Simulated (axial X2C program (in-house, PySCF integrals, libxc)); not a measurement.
## Relativistic diatomic calculation for NbK

System: NbK, single determinant with M_S = 2 and |Λ| = 1 (not the lowest found).
Method: PBE0, spin-free X2C-1e, Nb dyall-cv3z, K dyall-cv3z (cores contracted) (axial X2C program (in-house, PySCF integrals, libxc)).

**Input file**
```
{"zs": [41, 19], "q": 0, "bas": ["dyall-cv3z", "dyall-cv3z"], "levels": ["PBE0", "HF", "r2SCAN"], "cc": true, "r0": 3.43, "thr": -1.0, "nmax": 90, "npts": 10, "nst": 2, "ntry": 6}
```

The line is the task of a batch: nuclear charges, charge, bases, the levels to run, a first guess of the distance and further settings. This report covers PBE0 without spin-orbit coupling. The log is that of the reference distance 3.53 Å, started from orbitals converged before.

Hardware: 1 thread of INTEL XEON PLATINUM @ 2.10GHz (Emerald Rapids), 24 GiB of memory available, shared host.

Launched within a batch (the task file carries these settings):
```bash
python <driver script> task.json out
```

**Log**
```
spin-free X2C-1e  PBE0
basis functions 252  fitting functions 1068  grid points 5809
iter        total energy     max residual
   1      -4421.163906754     2.56e-05
   2      -4421.163906773     1.86e-05
   3      -4421.163906781     1.04e-05
converged
one-electron -6333.70175694  Coulomb 1948.90294684  exact exchange -37.67248536  xc functional -115.47137826  nuclear repulsion 116.77876694
```

**The points of the curve**

| R (Å) | E (hartree) | dipole (D; origin at the first atom, positive when the second is positive) | highest filled (eV) | lowest empty (eV) |
| --- | --- | --- | --- | --- |
| 3.318 | −4421.162610 | 4.88 | −3.40 | −1.44 |
| 3.424 | −4421.163557 | 5.00 | −3.39 | −1.38 |
| 3.530 | −4421.163907 | 5.11 | −3.38 | −1.37 |
| 3.654 | −4421.163715 | 5.21 | −3.37 | −1.39 |
| 3.777 | −4421.163049 | 5.29 | −3.36 | −1.41 |

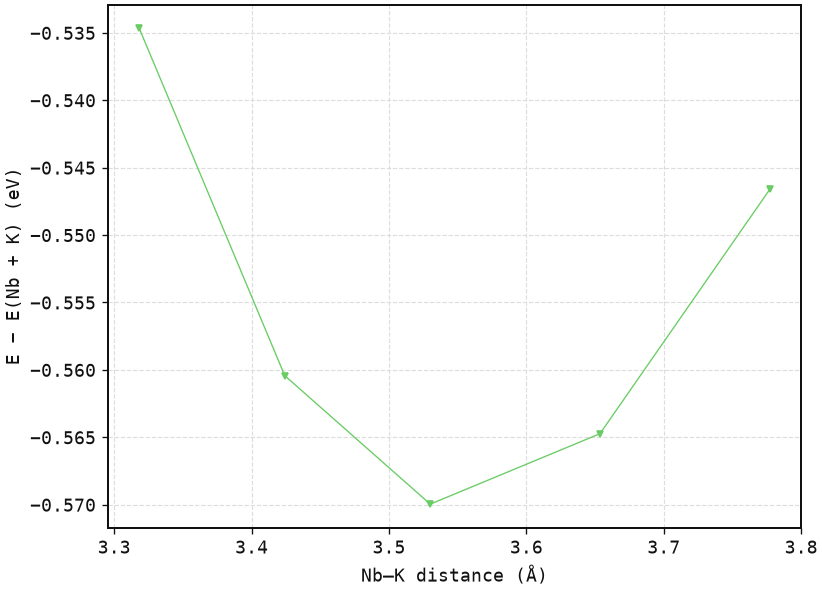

*Energy at 5 bond lengths, for one set of occupations held fixed; the line joins the points.*

A polynomial of degree 3 through 5 points gives rₑ = 3.551 Å, ωₑ = 103.8 cm⁻¹ and Bₑ = 0.04871 cm⁻¹. The minimum lies 0.57 eV below Nb + K, each computed as one determinant at the same level.

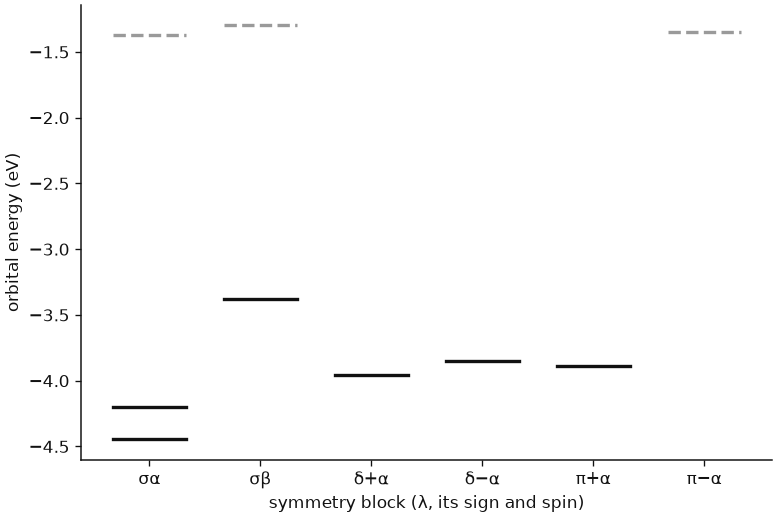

*Orbital energies near the frontier at 3.53 Å, filled (solid) and empty (dashed); a label such as π−α means λ = −1 and α spin.*

The highest filled orbital (σβ; 50 % K s, 36 % Nb s) lies at −3.38 eV, the lowest empty one (σα; 49 % K s, 33 % Nb p) at −1.37 eV.

**Summary**

- outcome: converged
- bond length rₑ: 3.551 Å
- ωₑ: 103.8 cm⁻¹
- energy at the minimum: −4421.16391 hartree
- depth below the fragments: 0.57 eV
- largest ⟨S²⟩ along the curve: 6.30
- wall time: 8.1 s
- peak memory: 0.97 GiB

**Remarks**

To bear in mind: 5 of the 10 points asked for were kept.
